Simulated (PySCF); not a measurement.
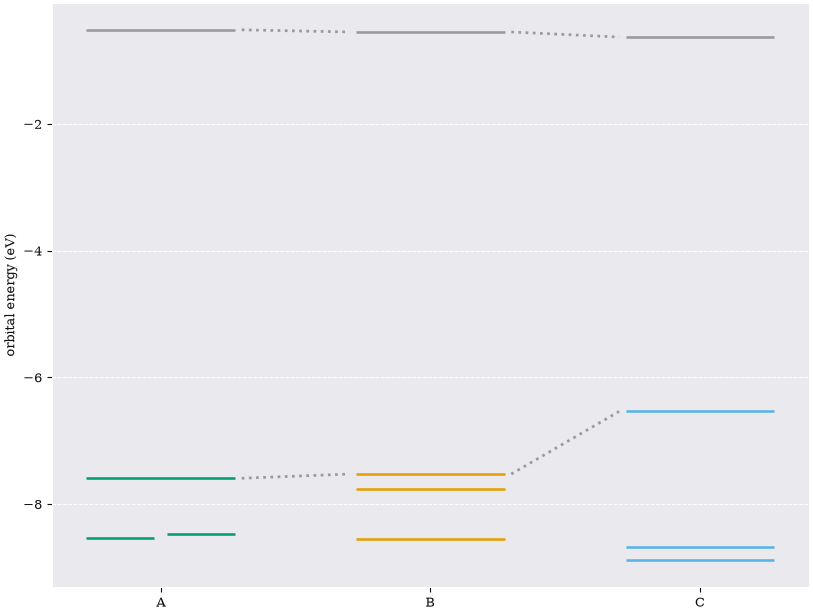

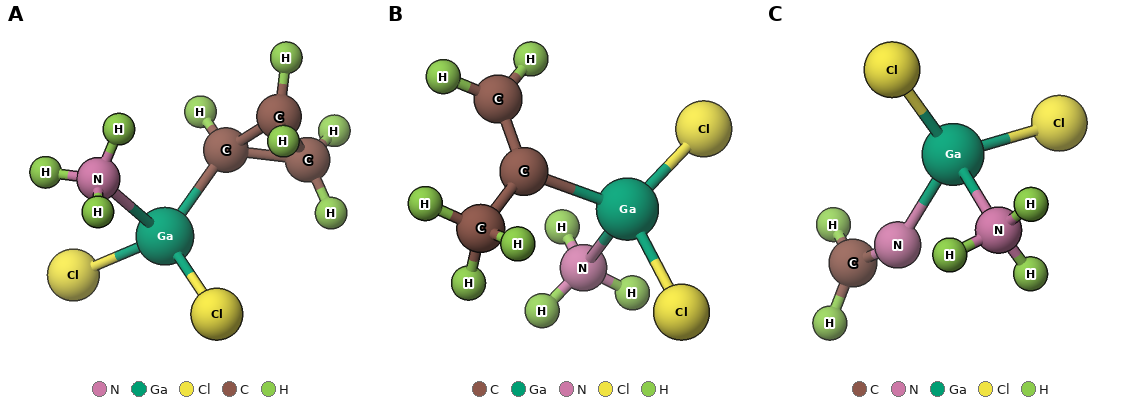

Related molecules: A is C₃H₈Cl₂GaN, SMILES [NH3+][Ga-]([Cl])([Cl])[CH]1CC1, singlet; B is C₃H₈Cl₂GaN, SMILES C=[C](C)[Ga-]([NH3+])([Cl])[Cl], singlet; C is CH₅Cl₂GaN₂, SMILES C=[N][Ga-]([NH3+])([Cl])[Cl], singlet. Frontier orbital energies, PBE0/def2-SVPD with PySCF 2.14.0, at a GFN2-xTB geometry (no frequency check); drawn are at most three filled levels and, in grey, the LUMO with any level within 0.03 eV of it; dotted lines join the HOMOs and the LUMOs.

Question: What does the change do to the frontier levels?

Answer: From A to B the HOMO rises by 0.07 eV and the LUMO hardly moves, so the separation goes from 7.08 to 6.98 eV. From A to C the HOMO rises by 1.05 eV and the LUMO falls by 0.11 eV, so the separation goes from 7.08 to 5.91 eV.

Caveats, for all or some of the runs: one conformer of a flexible molecule; the tight-binding geometry is rougher than a DFT one and adds to the error.

Timing: 3 timed runs behind this (TDDFT PBE0/def2-SVPD; inputs of 11 to 15 atoms) needed 58 s to 2.1 min of wall time each, on one thread of Arm Neoverse N1. The hosts were shared, so the times are rough.
